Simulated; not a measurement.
# AlH$_{5}$O$_{5}$: what the fields show

Input

```
crystal:
  periodic: [false, false, false]
  atoms:
    - { symbol: Al, position_ang: [-0.776329, -0.618816, 0.043896] }
    - { symbol: O, position_ang: [2.26985, 0.1976, 0.134707] }
    - { symbol: O, position_ang: [-0.757113, -2.03711, 0.996215] }
    - { symbol: O, position_ang: [-1.385743, -0.625902, -1.552394] }
    - { symbol: H, position_ang: [1.764473, 0.623953, 0.85392] }
    - { symbol: O, position_ang: [-0.477248, 0.98617, 0.884915] }
    - { symbol: O, position_ang: [-0.039576, 1.798987, -0.276296] }
    - { symbol: H, position_ang: [2.094792, 0.828793, -0.591248] }
    - { symbol: H, position_ang: [-0.255989, -2.093824, 1.8244] }
    - { symbol: H, position_ang: [-1.634499, -1.468506, -1.962969] }
    - { symbol: H, position_ang: [-0.802518, 2.408756, -0.355046] }
basis:
  gaussian: { orbitals: def2-SVP }
hamiltonian:
  xc: pbe
  dispersion: d4
relax:
  f_tol: 0.03
  max_steps: 50
output:
  orbitals: {}
```

Run with:

```sh
dft run input.yaml --threads 2 --pin off --max-ram 3072MiB --backend cpu --events-out ev --progress --plain --runs-dir out
```

The fields are those of the relaxed geometry.

Method: RKS PBE-D4/def2-SVP.

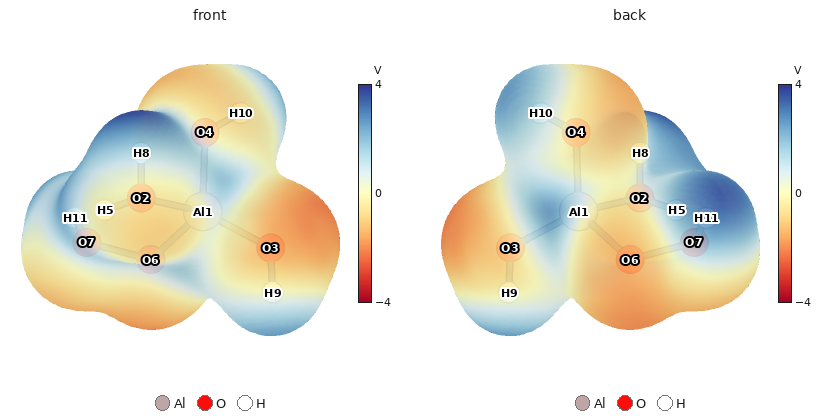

Figure 1. The molecular electrostatic potential painted on the density surface at 0.004 e/bohr³, seen from the front and from behind; red is negative and blue positive.

Q: Where is the surface potential most negative and most positive?

A: The most negative region (about −2.1 V) lies over O3, the most positive (about +3.6 V) over H8 and H11. O3 is a likely acceptor of a hydrogen bond.

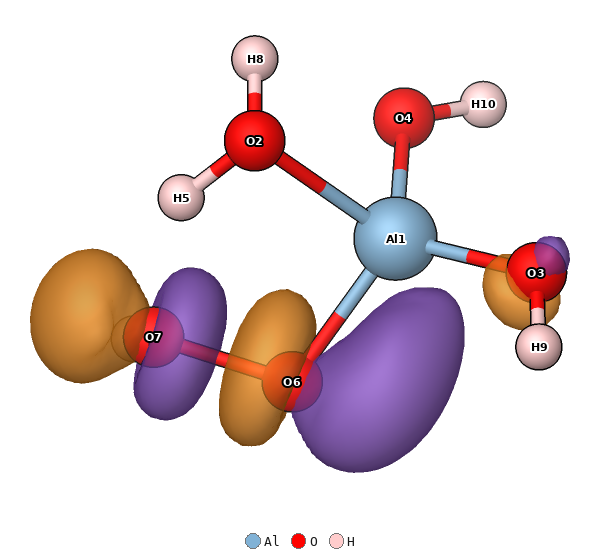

Figure 2. One frontier orbital at ±0.15 Å⁻³ᐟ² (orange and purple are the two phases), seen at a tilt.

Q: Which orbital is it: HOMO or LUMO?

A: The LUMO, at −1.26 eV. By Hirshfeld shares it lies mainly on O6 (about 40 %), O7 (about 35 %) and Al1 (about 10 %).

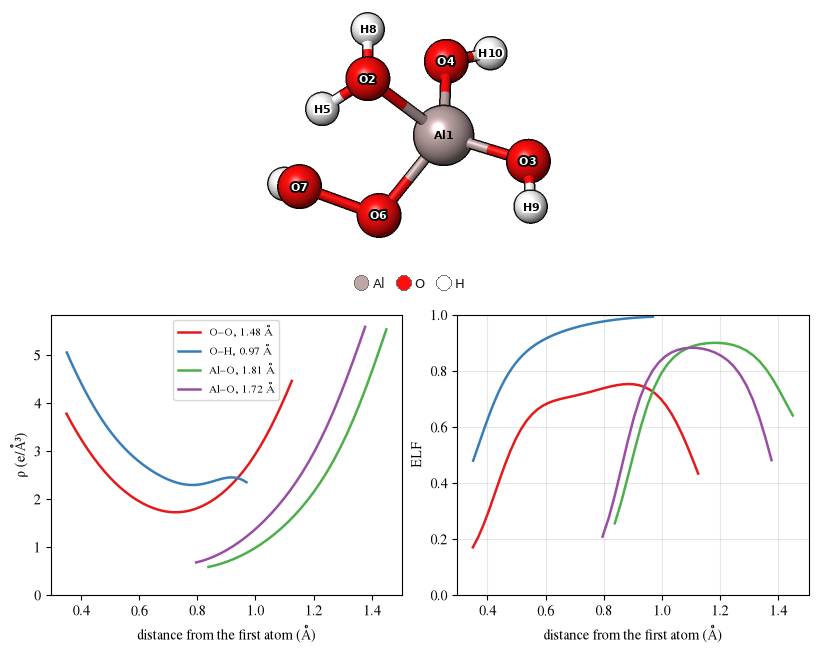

Figure 3. Electron density and electron localisation function along straight lines between neighbouring atoms. The curves leave out the atomic cores. The structure is drawn too.

Q: Compare the contacts.

A: O–O (1.48 Å): ρ is about 1.7 e/Å³ halfway; the ELF peaks at about 0.75 between the atoms, as expected for localised, covalent bonding.
O–H (0.97 Å): ρ at the midpoint is about 3.5 e/Å³; the ELF climbs to about 1 towards the hydrogen, as it does in any bond to H; a covalent bond by its length.
Al–O (1.81 Å): ρ is about 0.71 e/Å³ halfway; the ELF peaks at about 0.90 in the valence shell of O, 0.6 Å from its nucleus, and is about 0.50 at the midpoint.
Al–O (1.72 Å): ρ at the midpoint is about 0.81 e/Å³; the ELF peaks at about 0.90 in the valence shell of O, 0.6 Å from its nucleus, and is about 0.45 at the midpoint.

The PBE-D4/def2-SVP relaxation behind this (11 atoms in its input) needed 76 s (wall time) on 2 threads of Intel Xeon Platinum 8259CL (Skylake/Cascade Lake), with a peak memory of 0.16 GiB. The host was shared, so the time is rough. The program was a development build.
